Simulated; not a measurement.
# Lattice dynamics of AgF (model cell, started as zinc blende)

Aim: the vibrations of AgF (model cell, started as zinc blende), their spectra, and whether the structure is stable.

Calculated with an electronic-structure code; DFT PBEsol, scalar-relativistic, plane waves, PAW.

The structure was built from a prototype and need not be the compound's stable phase.

### Step 1. Set-up

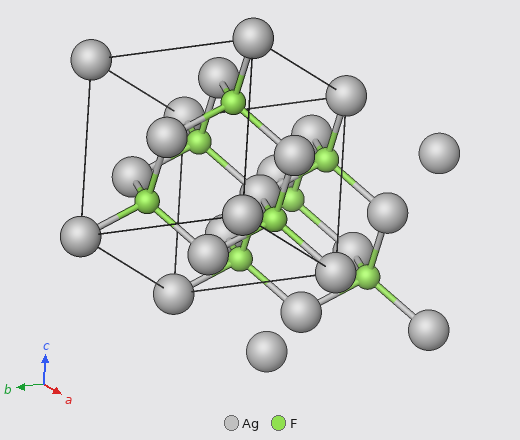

Start, viewed from a free direction; silver light grey, fluorine green. 2×1×1 cells are drawn. This picture shows the conventional cell, with its axes. Bonds to atoms that aren't drawn are left out. Some periodic images of atoms are drawn too.

### Step 2. Bringing the structure to rest

The cell and atoms are relaxed, since residual forces and stress would shift the frequencies.

input.yaml reads:

```yaml
crystal:
  lattice:
    - [0.0, 2.69184, 2.69184]
    - [2.69184, 0.0, 2.69184]
    - [2.69184, 2.69184, 0.0]
  atoms:
    - { symbol: Ag, position: [0.0, 0.0, 0.0] }
    - { symbol: F, position: [0.25, 0.25, 0.25] }
kpoints:
  mp_grid: { grid: [12, 12, 12] }
hamiltonian:
  xc: pbesol
scf:
  occupations: { method: gaussian, width: 0.1 }
output:
  forces: true
  stress: true
  eigenvalues: true
relax:
  adjacent_minimum: "off"
  f_tol: 0.005
  max_steps: 80
  cell: { stress_tol: 0.05 }
```

The run is started by

```console
$ dft run input.yaml --threads 4 --pin off --max-ram 7168MiB --backend cpu --events-out ev --progress --plain --runs-dir out
```

Numbers of over 12 decimals in the logs are rounded to 6 here.

What it wrote:

```text
Engine: dft, aarch64-unknown-linux-gnu
Pseudopotentials: kind: paw
Pseudopotential: Ag, paw, valence charge 19, recommended cutoff 420 eV (normal), Ag.paw
Pseudopotential: F, paw, valence charge 7, recommended cutoff 420 eV (normal), F.paw
Functional definition: PBEsol
  exchange = pbesol_x
  correlation = pbesol_c
Crystal: 2 atoms, lattice volume = 39.010 Å³
Basis set: ecut = 420 eV, 749 PW (Γ), exchange–correlation on 54×54×54 points (8 copies of the dense FFT grid, shifted against one another)
Bands: 17, of which v1, the nominal top of the filled ones, is band 13 counted from 1 (12 counted from 0)
Symmetry: 24 space group operations
Space group: F-43m (ITA 216), of the structure as read, at distance tolerance 3.4e-5 Å
k-points: 72 of 1728 (time reversal used)
Non-local potential: Ag, projectors of the file, l = 0: 3, l = 1: 2, l = 2: 2, l = 3: 1
Non-local potential: F, projectors of the file, l = 0: 2, l = 1: 2, l = 2: 1
PAW form: soft (Blöchl's): semilocal exchange-correlation on the pseudo side does not see the compensation charge
PAW frozen core: Ag, regenerated for the run's functional, and the local potential with it (the file was generated under x = pbe(κ = 0.804, μ = 0.219515), c = pbe(β = 0.066725))
PAW frozen core: F, regenerated for the run's functional, and the local potential with it (the file was generated under x = pbe(κ = 0.804, μ = 0.219515), c = pbe(β = 0.066725))
PAW one-centre angular grid: Ag, 590 points (default); XC on 64 Gauss nodes
PAW one-centre angular grid: F, 110 points (default); XC on 64 Gauss nodes
Initial density: superposition of atomic densities (neutral atoms: chi_scale 0, normalization atom), corrected by the library's trained network
Initial wavefunctions: pseudopotential atomic-orbital guess
Functional: x = pbesol(κ = 0.804, μ = 0.123457), c = pbesol(β = 0.046)
SCF iter   1: F=—  HF=-8321.332363 eV  |F-HF|=—  |Δ(HF+E_count)|=         —  Δρ=1.27e-2  dr2=4.37e-2  ethr=1.77e-3  ⟨swp⟩=5.3  Hψ=5264  notcnv=0
preconditioner: auto → none  [insulator: Δε(μ)=0.225 eV  Ē_g=12.565 eV  σ=0.100 eV  W_gap=0.89  n_scr=14 (ndim 8)  ℏωp=25.2 eV  f_vac=0.245  D(μ)=0.08/eV (n_scr^D=0)  ε∞_Penn≈5.0]
SCF iter   2: F=—  HF=-8321.328801 eV  |F-HF|=—  |Δ(HF+E_count)|=   3.56e-3  Δρ=9.85e-3  dr2=2.59e-2  ethr=1.68e-4  ⟨swp⟩=2.0  Hψ=2724  notcnv=0
SCF iter   3: F=—  HF=-8321.322209 eV  |F-HF|=—  |Δ(HF+E_count)|=   6.59e-3  Δρ=7.42e-4  dr2=9.88e-5  ethr=9.95e-5  ⟨swp⟩=2.0  Hψ=2092  notcnv=0
SCF iter   4: F=—  HF=-8321.322233 eV  |F-HF|=—  |Δ(HF+E_count)|=   2.49e-5  Δρ=3.92e-4  dr2=2.26e-5  ethr=3.80e-7  ⟨swp⟩=2.3  Hψ=1765  notcnv=0
SCF iter   5: F=—  HF=-8321.322258 eV  |F-HF|=—  |Δ(HF+E_count)|=   2.44e-5  Δρ=2.31e-5  dr2=1.51e-7  ethr=8.68e-8  ⟨swp⟩=2.3  Hψ=1779  notcnv=0
SCF iter   6: F=-8321.322258 eV  HF=-8321.322258 eV  |F-HF|=9.43e-9  |Δ(HF+E_count)|=   1.02e-7  Δρ=4.47e-6  dr2=3.43e-9  ethr=3.85e-10  ⟨swp⟩=5.0  Hψ=5078  notcnv=0
SCF 1 converged in 6 iterations: F = -8321.322258 eV  dr2 = 3.43e-9
  greatest PAW one-centre occupation: 1.000 electrons in one spin orbital (limit 2), on the Ag atom at site 0 (counted from 0), in its partial waves of l = 0
relax step   1: F+E_penalty+E_count = -8321.32225797 eV  Δ(F+E_penalty+E_count) = +0.000e0 eV  max|allowed force component| = 8.789e-17 eV/Å  Δτ_max = 0.0000 Å  P = -1.529 GPa  Ω = 39.010 Å³  (6 SCF iters, dr2 threshold 1.00e-7 eV, accepted)
Crystal: 2 atoms, lattice volume = 38.084 Å³
Basis set: ecut = 420 eV, 725 PW (Γ), exchange–correlation on 54×54×54 points (8 copies of the dense FFT grid, shifted against one another)
Initial density: handed on by an earlier stage of this run
Initial wavefunctions: those handed on with the density
iter 1 solved again at ethr=1.86e-5 eV; its pass at ethr=3.10e-3 eV (dr2=4.83e-3 eV) is discarded
SCF iter   1: F=—  HF=-8321.331315 eV  |F-HF|=—  |Δ(HF+E_count)|=         —  Δρ=3.11e-3  dr2=4.50e-3  ethr=1.86e-5  ⟨swp⟩=1.0  Hψ=6916  notcnv=0
preconditioner: auto → none  [insulator: Δε(μ)=0.241 eV  Ē_g=12.788 eV  σ=0.100 eV  W_gap=0.91  n_scr=14 (ndim 8)  ℏωp=25.5 eV  f_vac=0.232  D(μ)=0.07/eV (n_scr^D=0)  ε∞_Penn≈5.0]
SCF iter   2: F=—  HF=-8321.330909 eV  |F-HF|=—  |Δ(HF+E_count)|=   4.06e-4  Δρ=3.85e-3  dr2=3.35e-3  ethr=1.73e-5  ⟨swp⟩=2.0  Hψ=1883  notcnv=0
SCF iter   3: F=—  HF=-8321.330087 eV  |F-HF|=—  |Δ(HF+E_count)|=   8.22e-4  Δρ=6.04e-4  dr2=6.40e-5  ethr=1.29e-5  ⟨swp⟩=2.1  Hψ=1813  notcnv=0
SCF iter   4: F=—  HF=-8321.330055 eV  |F-HF|=—  |Δ(HF+E_count)|=   3.24e-5  Δρ=5.31e-5  dr2=8.53e-7  ethr=2.46e-7  ⟨swp⟩=2.4  Hψ=1983  notcnv=0
SCF iter   5: F=-8321.330055 eV  HF=-8321.330055 eV  |F-HF|=2.60e-8  |Δ(HF+E_count)|=   9.70e-8  Δρ=2.27e-5  dr2=1.10e-7  ethr=7.69e-10  ⟨swp⟩=5.2  Hψ=5253  notcnv=0
SCF 2 converged in 5 iterations: F = -8321.330055 eV  dr2 = 1.10e-7
relax step   2: F+E_penalty+E_count = -8321.33005502 eV  Δ(F+E_penalty+E_count) = -7.797e-3 eV  max|allowed force component| = 2.602e-17 eV/Å  Δτ_max = 0.0000 Å  P = -0.410 GPa  Ω = 38.084 Å³  energy of the carried Pulay correction = +2.131e-3 eV  (5 SCF iters, dr2 threshold 2.00e-7 eV, accepted)
Crystal: 2 atoms, lattice volume = 37.755 Å³
iter 1 solved again at ethr=2.56e-6 eV; its pass at ethr=3.10e-3 eV (dr2=6.65e-4 eV) is discarded
SCF iter   1: F=—  HF=-8321.331376 eV  |F-HF|=—  |Δ(HF+E_count)|=         —  Δρ=1.11e-3  dr2=5.67e-4  ethr=2.56e-6  ⟨swp⟩=2.6  Hψ=6838  notcnv=0
preconditioner: auto → none  [insulator: Δε(μ)=0.219 eV  Ē_g=12.847 eV  σ=0.100 eV  W_gap=0.88  n_scr=14 (ndim 8)  ℏωp=25.6 eV  f_vac=0.227  D(μ)=0.09/eV (n_scr^D=0)  ε∞_Penn≈5.0]
SCF iter   2: F=—  HF=-8321.331329 eV  |F-HF|=—  |Δ(HF+E_count)|=   4.70e-5  Δρ=1.37e-3  dr2=4.17e-4  ethr=2.18e-6  ⟨swp⟩=2.0  Hψ=1873  notcnv=0
SCF iter   3: F=—  HF=-8321.331228 eV  |F-HF|=—  |Δ(HF+E_count)|=   1.01e-4  Δρ=2.18e-4  dr2=8.59e-6  ethr=1.61e-6  ⟨swp⟩=2.1  Hψ=1797  notcnv=0
SCF iter   4: F=—  HF=-8321.331224 eV  |F-HF|=—  |Δ(HF+E_count)|=   4.26e-6  Δρ=1.80e-5  dr2=9.49e-8  ethr=7.69e-10  ⟨swp⟩=4.2  Hψ=6119  notcnv=0
SCF iter   5: F=-8321.331224 eV  HF=-8321.331224 eV  |F-HF|=4.97e-9  |Δ(HF+E_count)|=   9.49e-9  Δρ=8.37e-6  dr2=1.53e-8  ethr=3.65e-10  ⟨swp⟩=2.0  Hψ=4324  notcnv=0
SCF 3 converged in 5 iterations: F = -8321.331224 eV  dr2 = 1.53e-8
relax step   3: F+E_penalty+E_count = -8321.33122413 eV  Δ(F+E_penalty+E_count) = -1.169e-3 eV  max|allowed force component| = 5.435e-17 eV/Å  Δτ_max = 0.0000 Å  P = +0.022 GPa  Ω = 37.755 Å³  energy of the carried Pulay correction = +2.900e-3 eV  (5 SCF iters, dr2 threshold 2.00e-7 eV, accepted)
[...]
relax step   4: F+E_penalty+E_count = -8321.32885183 eV  Δ(F+E_penalty+E_count) = +2.372e-3 eV  max|allowed force component| = 5.435e-17 eV/Å  Δτ_max = 0.0000 Å  P = -0.098 GPa  Ω = 37.755 Å³  stress off target by 9.84e-2 GPa  SCF on the basis re-selected at this cell (its energy is not comparable with the rows above)  (6 SCF iters)
[...]
relax step   5: F+E_penalty+E_count = -8321.32904697 eV  Δ(F+E_penalty+E_count) = -1.951e-4 eV  max|allowed force component| = 2.660e-17 eV/Å  Δτ_max = 0.0000 Å  P = +0.000 GPa  Ω = 37.681 Å³  energy of the carried Pulay correction = +1.723e-4 eV  (4 SCF iters, dr2 threshold 2.42e-8 eV, accepted)
iter 1 solved again at ethr=1.61e-8 eV; its pass at ethr=3.10e-3 eV (dr2=4.19e-6 eV) is discarded
SCF iter   1: F=—  HF=-8321.328879 eV  |F-HF|=—  |Δ(HF+E_count)|=         —  Δρ=1.48e-5  dr2=1.34e-8  ethr=1.61e-8  ⟨swp⟩=3.1  Hψ=8680  notcnv=0
preconditioner: auto → none  [insulator: Δε(μ)=0.213 eV  Ē_g=12.864 eV  σ=0.100 eV  W_gap=0.87  n_scr=14 (ndim 8)  ℏωp=25.7 eV  f_vac=0.225  D(μ)=0.09/eV (n_scr^D=0)  ε∞_Penn≈5.0]
SCF iter   2: F=—  HF=-8321.328872 eV  |F-HF|=—  |Δ(HF+E_count)|=   7.50e-6  Δρ=6.50e-6  dr2=4.20e-9  ethr=5.14e-11  ⟨swp⟩=2.1  Hψ=2154  notcnv=0
SCF iter   3: F=—  HF=-8321.328872 eV  |F-HF|=—  |Δ(HF+E_count)|=   2.30e-9  Δρ=3.53e-6  dr2=1.90e-9  ethr=1.62e-11  ⟨swp⟩=2.1  Hψ=1763  notcnv=0
SCF iter   4: F=—  HF=-8321.328872 eV  |F-HF|=—  |Δ(HF+E_count)|=  1.09e-11  Δρ=1.15e-6  dr2=2.92e-10  ethr=7.31e-12  ⟨swp⟩=2.0  Hψ=1873  notcnv=0
SCF iter   5: F=-8321.328872 eV  HF=-8321.328872 eV  |F-HF|=3.64e-12  |Δ(HF+E_count)|=  5.09e-11  Δρ=2.86e-7  dr2=1.35e-11  ethr=1.00e-12  ⟨swp⟩=4.0  Hψ=5476  notcnv=0
SCF 6 converged in 5 iterations: F = -8321.328872 eV  dr2 = 1.35e-11
relax step   6: F+E_penalty+E_count = -8321.32887189 eV  Δ(F+E_penalty+E_count) = +1.751e-4 eV  max|allowed force component| = 2.718e-17 eV/Å  Δτ_max = 0.0000 Å  P = -0.005 GPa  Ω = 37.681 Å³  stress off target by 4.73e-3 GPa  SCF on the basis re-selected at this cell (its energy is not comparable with the rows above)  (5 SCF iters)
basis re-selected at this cell: Δ(F+E_penalty+E_count) = +1.751e-4 eV, ΔP = -0.005 GPa vs the last step (what re-selecting the basis moved, of the pressure what is left beyond the Pulay correction that the steps carried, after the strain that the cell walked since its last selection, with what the two solves' SCF thresholds leave and, on support functions, any second-order correction that the steps lacked; it is no m [...]
SCF converged after 5 iterations
Free energy (F): -8321.328872 eV
Harris-Foulkes:  -8321.328872 eV  (|F-HF|=3.64e-12)
Internal energy: -8321.328401 eV  (E = F + TS)
E sigma→0 (E₀):  -8321.328637 eV
Entropy (-TS):   -0.000471 eV (-0.235 meV/atom)
Fermi energy:    6.102464 eV
--- Per-component energies (eV) ---
  E_band       = -416.004712
  E_kinetic    = 733.298226
  E_local      = -3690.753276  (includes V_loc(G=0)·N_el)
  E_nonlocal   = 161.468597
  E_hartree    = 1597.052844
  E_xc         = -258.961264
  E_vxc        = -331.240281  (∫ρ·V_xc dr)
  E_paw        = -4032.063451  (= ΣΔE_a)
  E_vpaw       = -482.886160  (= ΣTr[D̂ρ^β])
  E_aug_tail   = 0.002397  (compensation charges beyond the density's cutoff)
  E_ewald      = -2831.737655
  E_core_change = 0.365182  (= ΣΔE_core)
  E_smearing   = -0.000471  (= −TS)
  E_closure    = -0.000000  (closes the sum)
  Σ components = -8321.328872   (vs F -8321.328872, Δ=0.00e0)
--- Forces (eV/Å), atoms counted from 1 ---
  atom   1  Ag    -0.00000000     0.00000000     0.00000000
  atom   2  F     -0.00000000    -0.00000000    -0.00000000
  max |Σ_I F_I| component: 4.16e-17 eV/Å
--- Stress (GPa, compression-positive) ---
       -0.004729      -0.000000      -0.000000
       -0.000000      -0.004729      -0.000000
       -0.000000      -0.000000      -0.004729
  P = ⅓ Tr σ = -0.0047 GPa (-0.047 kbar)
--- Band table (eV; the first three rows and the last of 72) ---
  k-point 0: bands = [... 9 lower, 4.5794, 5.8756, 5.9867, 5.9867, 5.9867, 18.9962, 18.9962, 18.9962]
  k-point 1: bands = [... 9 lower, 4.5735, 5.7774, 5.9730, 5.9730, 6.1998, 18.2352, 19.0013, 19.0013]
  k-point 2: bands = [... 9 lower, 4.5645, 5.5579, 5.9294, 5.9294, 6.7419, 16.7238, 18.9918, 18.9918]
  k-point 71: bands = [... 9 lower, 4.5544, 4.8063, 4.8814, 5.5290, 12.5308, 12.8392, 14.8097, 14.9655]
--- Relaxed structure (4 steps of the walk, 4 accepted, 2 SCFs on fresh bases) ---
  F+E_penalty+E_count = -8321.32887189 eV   max|allowed force component| = 2.718e-17 eV/Å   (the final SCF, on the basis selected at the relaxed cell)
  cell:  # Å, volume = 37.6809 Å³
    - [0, 2.660912, 2.660912]
    - [2.660912, 0, 2.660912]
    - [2.660912, 2.660912, 0]
  atoms:
    - { symbol: Ag, position: [0, 0, 0] }
    - { symbol: F, position: [0.25, 0.25, 0.25] }
```

The job ended after 7 s (4 threads of Arm Neoverse V2, shared host; peak memory 0.37 GiB).

Step by step:

```csv
step,energy less that of the first step (eV),largest force component (eV/Å),pressure (GPa),volume (Å³)
1,0.0000,0.0000,-1.53,39.01
2,-0.0078,0.0000,-0.41,38.08
3,-0.0090,0.0000,0.02,37.76
4*,-0.0066,0.0000,-0.10,37.76
5,-0.0068,0.0000,0.00,37.68
6*,-0.0066,0.0000,0.00,37.68
```

Relaxation steps marked * repeat the geometry before them on a plane-wave basis chosen anew for their cell, so energy and pressure can jump there.

The run keeps the 24 symmetry operations that it works with, so distortions that break them were not tested.

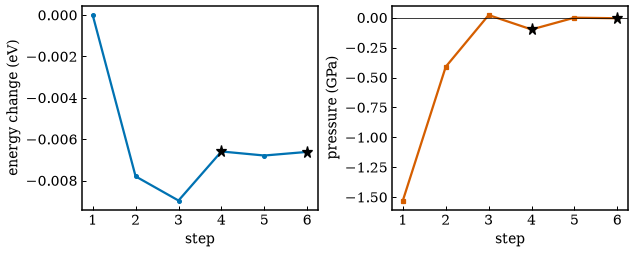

Energy and pressure along the relaxation. Stars mark steps on a basis chosen anew.

```csv
"conventional cell, symmetrised",before,after,change
a (Å),5.384,5.322,-1.1 %
b (Å),5.384,5.322,-1.1 %
c (Å),5.384,5.322,-1.1 %
volume (Å³/atom),19.51,18.84,-3.4 %
```

Final coordinates:

```xyz
2
Lattice="0.0000 2.6609 2.6609 2.6609 0.0000 2.6609 2.6609 2.6609 0.0000" Properties=species:S:1:pos:R:3 pbc="T T T"
Ag    0.0000    0.0000    0.0000
F     1.3305    1.3305    1.3305
```

Numbers from this step:

* pressure: -0.004729 GPa
* volume per atom: 18.84 Å³
* gap on the k-mesh: 0 eV

In this step the volume went from 19.51 to 18.84 Å³/atom.

### Step 3. Tight relaxation

Phonons need a cell at rest on their own settings, so the relaxation is repeated with tight tolerances on forces and stress, using the mesh and the filling of the phonon run that follows.

input.yaml, the sections that differ from step 2:

```yaml
crystal:
  lattice:
    - [0.0, 2.66091203, 2.66091203]
    - [2.66091203, 0.0, 2.66091203]
    - [2.66091203, 2.66091203, 0.0]
  atoms:
    - { symbol: Ag, position: [0.0, 0.0, 0.0] }
    - { symbol: F, position: [0.25, 0.25, 0.25] }
scf:
  occupations: { method: methfessel_paxton, width: 0.15 }
relax:
  adjacent_minimum: "off"
  f_tol: 0.001
  max_steps: 60
  cell: { stress_tol: 0.01 }
# kpoints, hamiltonian, output: as in step 2
```

What it wrote:

```text
[...]
Crystal: 2 atoms, lattice volume = 37.681 Å³
Basis set: ecut = 420 eV, 725 PW (Γ), exchange–correlation on 54×54×54 points (8 copies of the dense FFT grid, shifted against one another)
Bands: 17, of which v1, the nominal top of the filled ones, is band 13 counted from 1 (12 counted from 0)
Symmetry: 24 space group operations
[...]
k-points: 72 of 1728 (time reversal used)
[...]
k-point 71: bands = [... 9 lower, 4.5566, 4.8091, 4.8842, 5.5312, 12.5313, 12.8400, 14.8104, 14.9660]
--- Relaxed structure (1 steps of the walk, 1 accepted, 1 SCFs on fresh bases) ---
[...]
cell:  # Å, volume = 37.6809 Å³
    - [0.0, 2.66091203, 2.66091203]
    - [2.66091203, 0.0, 2.66091203]
    - [2.66091203, 2.66091203, 0.0]
  atoms:
    - { symbol: Ag, position: [0.0, 0.0, 0.0] }
    - { symbol: F, position: [0.250000, 0.250000, 0.250000] }
[key lines of the parts left out:]
SCF converged after 6 iterations
Free energy (F): -8321.327210 eV
Fermi energy:    6.023505 eV
P = ⅓ Tr σ = -0.0083 GPa (-0.083 kbar)
```

Wall time 2.5 s (4 threads); peak memory 0.36 GiB; 8.9 s of CPU time.

Little changed from the start: no atom moved by 0.005 Å and no cell edge by 0.1 %.

This step gave:

- pressure: -0.008269 GPa

The forces vanish by symmetry and the pressure is -0.008 GPa, within the tolerances set. The cell now holds 18.84 Å³/atom.

### Step 4. Modes at Γ

The zone centre comes first: it holds the modes that light can see, as far as symmetry allows. No field response is asked, since the mesh shows no gap.

input.yaml, as its differences from that of step 3:

```diff
@@ -15,9 +15,4 @@
 output:
-  forces: true
-  stress: true
   eigenvalues: true
-relax:
-  adjacent_minimum: "off"
-  f_tol: 0.001
-  max_steps: 60
-  cell: { stress_tol: 0.01 }
+phonons:
+  method: dfpt
```

What it wrote:

```text
zone centre: on kpoints.mp_grid the ground state, and the responses unless they are solved on pairs of k-points, stand on 163 of the mesh's 1728 k-points, reduced under 8 symmetry operations, with k and −k counted as one. Each operation leaves every solved displacement unchanged or reverses it
[...]
Crystal: 2 atoms, lattice volume = 37.681 Å³
Basis set: ecut = 420 eV, 725 PW (Γ), exchange–correlation on 54×54×54 points (8 copies of the dense FFT grid, shifted against one another)
Bands: 17, of which v1, the nominal top of the filled ones, is band 13 counted from 1 (12 counted from 0)
Symmetry: 24 space group operations
k-points: 163 of 1728 (irreducible under 8 space group operations, time reversal used)
[...]
SCF iter   1: F=—  HF=-8321.337727 eV  |F-HF|=—  |Δ(HF+E_count)|=         —  Δρ=1.30e-2  dr2=4.47e-2  ethr=1.77e-3  ⟨swp⟩=4.8  Hψ=11653  notcnv=0
[...]
SCF iter   8: F=-8321.327210 eV  HF=-8321.327210 eV  |F-HF|=0.00e0  |Δ(HF+E_count)|=  1.31e-10  S|Δr|=    0.00e0  Δρ=4.22e-8  dr2=6.52e-13  ethr=1.00e-12  ⟨swp⟩=5.1  Hψ=11196  notcnv=0
SCF 1 converged in 8 iterations: F = -8321.327210 eV  dr2 = 6.52e-13
[...]
DFPT response loops at Γ: preconditioner auto → none (partly filled bands, converged f_vac=0.225); β = 0.50; Broyden in place of MSR1
SCF converged after 8 iterations
[...]
Free energy (F): -8321.327210 eV
[...]
Internal energy: -8321.331079 eV  (E = F + TS)
E sigma→0 (E₀):  -8321.328177 eV
Entropy (-TS):   0.003869 eV (1.935 meV/atom)
Fermi energy:    6.023504 eV
[...]
--- Band table (eV; the first three rows and the last of 163) ---
  k-point 0: bands = [... 9 lower, 4.5823, 5.8763, 5.9882, 5.9882, 5.9882, 18.9969, 18.9969, 18.9969]
  k-point 1: bands = [... 9 lower, 4.5764, 5.7789, 5.9746, 5.9746, 6.2006, 18.2359, 19.0020, 19.0020]
  k-point 2: bands = [... 9 lower, 4.5674, 5.5597, 5.9311, 5.9311, 6.7424, 16.7246, 18.9925, 18.9925]
  k-point 162: bands = [... 9 lower, 4.5566, 4.8091, 4.8842, 5.5312, 12.5313, 12.8400, 14.8104, 14.9660]
--- Phonons (Γ-DFPT): 2 representative perturbations + reference, on 163 of 1728 k-points (Σ response iterations 7) ---
  k mesh reduced under 8 symmetry operations, with k and −k counted as one. Each operation leaves every solved displacement unchanged or reverses it
  ASR residual: 2.793e-5 → 0.000e0 eV/Å²; symmetrization residual: 4.903e-6 eV/Å²
  ASR residual per site (eV/Å²): 2.79e-5 3.87e-6
  Γ frequencies (cm⁻¹): 0.00 0.00 0.00 142.50 142.50 142.50
  non-analytic LO–TO correction: not included (Born effective charges unavailable; polar crystals: no LO–TO splitting at Γ)
```

Run time: 8.4 s. Hardware: 4 threads; peak memory 0.54 GiB; 31 s of CPU time.

The column dr2 measures how far the density is from self-consistency, as an energy; F and HF (Harris–Foulkes) agree once it is small.

Numbers from this step:

```
sum-rule residual before enforcement                    : 2.79e-5 eV/Å²
point group                                             : -43m
highest optical mode at the zone centre (no LO-TO term) : 142.5 cm⁻¹
lowest optical zone-centre mode                         : 142.5 cm⁻¹
```

Patterns of degenerate modes are one choice out of their space. The modes at Γ (shares of kinetic energy by element, %):

```csv
mode,frequency (cm⁻¹),symmetry,Ag %,F %
1,0.0,acoustic,85,15
2,0.0,acoustic,85,15
3,0.0,acoustic,85,15
4,142.5,T2,15,85
5,142.5,T2,15,85
6,142.5,T2,15,85
```

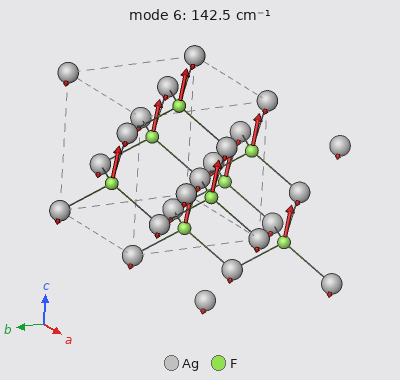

Displacement patterns of mode 6 at Γ; arrows are exaggerated. Bonds to atoms that aren't drawn are left out. 2×1×1 conventional cells are drawn. Some periodic images of atoms are drawn too.

Before it was imposed, the acoustic sum rule was missed by 2.8e-5 eV/Å². Small misses are needed for a sound result but don't prove that mesh and cutoff are converged. The lowest optical mode is real, 142 cm⁻¹.

[end of part 1 of 2]

[Logs are printed without paths, hosts, clocks, repeated set-up lines and the standing remarks that a program may print on its own settings, such as how far it seeks lower states.]

[Hosts, paths, dates, database ids (printed as entryN), source tags and the programs' standing remarks are cut or masked in the printed files.]
